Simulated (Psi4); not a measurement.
Run report: BHF2 (charge +1), single-point calculation

System: BHF2, charge +1, multiplicity 2.
Method: M06-2X/def2-SVP, UKS (Psi4 1.11).

The geometry is that of the parent species in another charge or spin state. The geometry comes from this level: PBE0-D4/def2-TZVP.

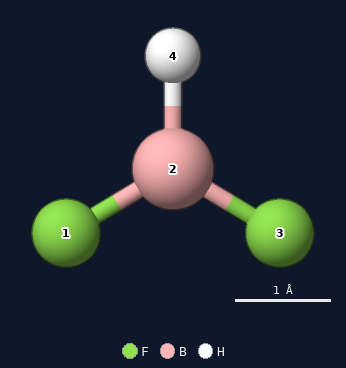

Figure 1. The input geometry (ball-and-stick view, seen on its broad side; atoms are numbered from 1 in the order of the input). Bond lengths as drawn: B–F 1.31 Å and B–H 1.19 Å.

**The input (calc.py)**
```python
import psi4

psi4.set_memory('1600 MB')
psi4.set_num_threads(1)
psi4.core.set_output_file('bf2h.out', False)

mol = psi4.geometry("""
1 2
F      1.154300     0.456900    -0.361900
B     -0.001900    -0.031000     0.025200
F     -1.095400     0.528700    -0.438900
H     -0.057000    -0.954600     0.775600
symmetry c1
""")

psi4.set_options({
    'basis': 'def2-SVP',
    'reference': 'uks',
    'puream': True,
    'scf_type': 'pk',
    'dft_radial_points': 150,
    'dft_spherical_points': 974,
    'maxiter': 100,
})

energy_value = psi4.energy('M06-2X')
print('E =', round(energy_value, 9))
```

Machine: 1 thread of Intel Xeon (Granite Rapids), 12 GiB of memory available, shared host.

Launch command:
```bash
python calc.py
```

**Output**
```
=> Loading Basis Set <=

    Name: DEF2-SVP
    Role: ORBITAL
    Keyword: BASIS

         ---------------------------------------------------------
                                   SCF
                              UKS Reference
                        1 Threads,   1525 MiB Core
         ---------------------------------------------------------

  ==> Geometry <==

    Molecular point group: c1
    Full point group: C1

    Geometry (in Angstrom), charge = 1, multiplicity = 2:

       Center              X                  Y                   Z               Mass
    ------------   -----------------  -----------------  -----------------  -----------------
         F            1.133492954853     0.108567733864    -0.078882533438    18.998403162730
         B           -0.022707045147    -0.379332266136     0.308217466562    11.009305360000
         F           -1.116207045147     0.180367733864    -0.155882533438    18.998403162730
         H           -0.077807045147    -1.302932266136     1.058617466562     1.007825032230

  Running in c1 symmetry.

  Rotational constants: A =      2.47849  B =      0.34987  C =      0.30659 [cm^-1]
  Rotational constants: A =  74303.28521  B =  10488.92031  C =   9191.42547 [MHz]
  Nuclear repulsion =   61.888554759542060

  Charge       = 1
  Multiplicity = 2
  Electrons    = 23
  Nalpha       = 12
  Nbeta        = 11

  ==> Algorithm <==

  SCF Algorithm Type is PK.
  DIIS enabled.
  MOM disabled.
  Fractional occupation disabled.
  Guess Type is SAD.
  Energy threshold   = 1.00e-06
  Density threshold  = 1.00e-06
  Integral threshold = 1.00e-12

  ==> Primary Basis <==

  Basis Set: DEF2-SVP
    Blend: DEF2-SVP
    Number of shells: 21
    Number of basis functions: 47
    Number of Cartesian functions: 50
    Spherical Harmonics?: true
    Max angular momentum: 2

  ==> DFT Potential <==

   => LibXC <=

    Version 7.1.2

   => Composite Functional: M06-2X <=

    Deriv               =              1
    GGA                 =           TRUE
    Meta                =           TRUE

    Exchange Hybrid     =           TRUE
    MP2 Hybrid          =          FALSE

   => Exchange Functionals <=

    1.0000   XC_HYB_MGGA_X_M06_2X

   => Exact (HF) Exchange <=

    0.5400               HF

   => Correlation Functionals <=

    1.0000   XC_MGGA_C_M06_2X

   => LibXC Density Thresholds  <==

    XC_MGGA_C_M06_2X:  1.00E-12
    XC_HYB_MGGA_X_M06_2X:  1.00E-15

   => Molecular Quadrature <=

    Radial Scheme          =       TREUTLER
    Pruning Scheme         =           NONE
    Nuclear Scheme         =       TREUTLER

    Blocking Scheme        =         OCTREE
    BS radius alpha        =              1
    Pruning alpha          =              1
    Radial Points          =            150
    Spherical Points       =            974
    Total Points           =         560367
    Total Blocks           =           3915
    Max Points             =            256
    Max Functions          =             46
    Weights Tolerance      =       1.00E-15

  ==> Integral Setup <==

  Using in-core PK algorithm.
   Calculation information:
      Number of atoms:                   4
      Number of AO shells:              21
      Number of primitives:             41
      Number of atomic orbitals:        50
      Number of basis functions:        47

      Integral cutoff                 1.00e-12
      Number of threads:                 1

  Performing in-core PK
  Using 1273512 doubles for integral storage.
  We computed 26458 shell quartets total.
  Whereas there are 26796 unique shell quartets.

  ==> DiskJK: Disk-Based J/K Matrices <==

    J tasked:                  Yes
    K tasked:                  Yes
    wK tasked:                  No
    Memory [MiB]:               37
    Schwarz Cutoff:          1E-12

  Cached 50.0% of DFT collocation blocks in 0.836 [GiB].

  Minimum eigenvalue in the overlap matrix is 2.2014989425E-02.
  Reciprocal condition number of the overlap matrix is 5.8945715385E-03.
    Using symmetric orthogonalization.

  ==> Pre-Iterations <==

  SCF Guess: Superposition of Atomic Densities via on-the-fly atomic UHF (no occupation information).

   -------------------------
    Irrep   Nso     Nmo
   -------------------------
     A         47      47
   -------------------------
    Total      47      47
   -------------------------

  ==> Iterations <==

                        Total Energy        Delta E     RMS |[F,P]|

   @UKS iter SAD:  -224.37599691154236   -2.24376e+02   0.00000e+00
   @UKS iter   1:  -224.42749732125623   -5.15004e-02   6.42512e-03 DIIS/ADIIS
   @UKS iter   2:  -224.40489895305740    2.25984e-02   9.37945e-03 DIIS/ADIIS
   @UKS iter   3:  -224.47223023148092   -6.73313e-02   4.52467e-04 DIIS/ADIIS
   @UKS iter   4:  -224.47258354626243   -3.53315e-04   1.59158e-04 DIIS/ADIIS
   @UKS iter   5:  -224.47264253250526   -5.89862e-05   5.20815e-05 DIIS
   @UKS iter   6:  -224.47265395333523   -1.14208e-05   2.77768e-05 DIIS
   @UKS iter   7:  -224.47265605387031   -2.10054e-06   1.08071e-05 DIIS
   @UKS iter   8:  -224.47265622886817   -1.74998e-07   6.51702e-06 DIIS
   @UKS iter   9:  -224.47265630344756   -7.45794e-08   8.50151e-07 DIIS
  Energy and wave function converged.

  ==> Post-Iterations <==

   Electrons on quadrature grid:
      Nalpha   =   12.0000000140 ; deviation = 1.403e-08
      Nbeta    =   11.0000000172 ; deviation = 1.725e-08
      Ntotal   =   23.0000000313 ; deviation = 3.128e-08

   @Spin Contamination Metric:   7.420844495E-03
   @S^2 Expected:                7.500000000E-01
   @S^2 Observed:                7.574208445E-01
   @S   Expected:                5.000000000E-01
   @S   Observed:                5.000000000E-01

    Orbital Energies [Eh]
    ---------------------

    Alpha Occupied:

       1A    -25.632095     2A    -25.632066     3A     -7.557875
       4A     -1.712292     5A     -1.682622     6A     -1.031001
       7A     -0.982548     8A     -0.979143     9A     -0.922221
      10A     -0.867978    11A     -0.867673    12A     -0.860527

    Alpha Virtual:

      13A     -0.287789    14A     -0.148038    15A     -0.107753
      16A     -0.071921    17A      0.018952    18A      0.029792
      19A      0.178846    20A      0.181943    21A      0.330538
      22A      0.633134    23A      0.776691    24A      0.827515
      25A      0.860681    26A      0.996227    27A      1.000201
      28A      1.034449    29A      1.083821    30A      1.102598
      31A      1.188956    32A      1.237501    33A      1.250007
      34A      1.402202    35A      1.425465    36A      1.740258
      37A      2.093469    38A      2.778389    39A      2.784481
      40A      2.790262    41A      2.841463    42A      2.983072
      43A      3.040402    44A      3.135433    45A      3.464300
      46A      3.513637    47A      3.579060

    Beta Occupied:

       1A    -25.623950     2A    -25.623917     3A     -7.557074
       4A     -1.691264     5A     -1.660230     6A     -1.000283
       7A     -0.942709     8A     -0.913378     9A     -0.910396
      10A     -0.856925    11A     -0.814078

    Beta Virtual:

      12A     -0.602634    13A     -0.281831    14A     -0.143520
      15A     -0.098171    16A     -0.082187    17A      0.020313
      18A      0.028117    19A      0.179813    20A      0.195792
      21A      0.349627    22A      0.635500    23A      0.772963
      24A      0.828205    25A      0.867964    26A      1.000026
      27A      1.005818    28A      1.054320    29A      1.086875
      30A      1.122716    31A      1.178551    32A      1.250408
      33A      1.251707    34A      1.371357    35A      1.428147
      36A      1.731405    37A      2.074776    38A      2.789993
      39A      2.795258    40A      2.807344    41A      2.856532
      42A      2.992980    43A      3.042973    44A      3.142273
      45A      3.469857    46A      3.518269    47A      3.587924

    Final Occupation by Irrep:
              A
    DOCC [    11 ]
    SOCC [     1 ]
    NA   [    12 ]
    NB   [    11 ]

  @UKS Final Energy:  -224.47265630344756

   => Energetics <=

    Nuclear Repulsion Energy =             61.8885547595420604
    One-Electron Energy =                -426.5439421824721649
    Two-Electron Energy =                 152.1256138917526073
    DFT Exchange-Correlation Energy =     -11.9428827722700550
    Empirical Dispersion Energy =           0.0000000000000000
    VV10 Nonlocal Energy =                  0.0000000000000000
    Total Energy =                       -224.4726563034475646

  UHF NO Occupations:
  HONO-2 :   10  A 1.9985470
  HONO-1 :   11  A 1.9978695
  HONO-0 :   12  A 1.0000000
  LUNO+0 :   13  A 0.0021305
  LUNO+1 :   14  A 0.0014530
  LUNO+2 :   15  A 0.0000582
  LUNO+3 :   16  A 0.0000241

Computation Completed

Properties will be evaluated at   0.000000,   0.000000,   0.000000 [a0]

Properties computed using the SCF density matrix

 Multipole Moments:

 ------------------------------------------------------------------------------------
     Multipole            Electronic (a.u.)      Nuclear  (a.u.)        Total (a.u.)
 ------------------------------------------------------------------------------------

 L = 1.  Multiply by 2.5417464519 to convert [e a0] to [Debye]
 Dipole X            :         -0.0074808           -0.0675938           -0.0750745
 Dipole Y            :         -0.1248675           -1.1322755           -1.2571430
 Dipole Z            :          0.1014935            0.9199550            1.0214485
 Magnitude           :                                                    1.6215430

 ------------------------------------------------------------------------------------

	total time  =         15 seconds =       0.25 minutes
```

**Standard output**
```
E = -224.472656303
```

**Results in brief**

```tsv
quantity	value
outcome	converged
total energy	−224.472656 hartree
basis functions	47
⟨S²⟩	0.757
wall time	17 s
peak memory	1.1 GiB
```
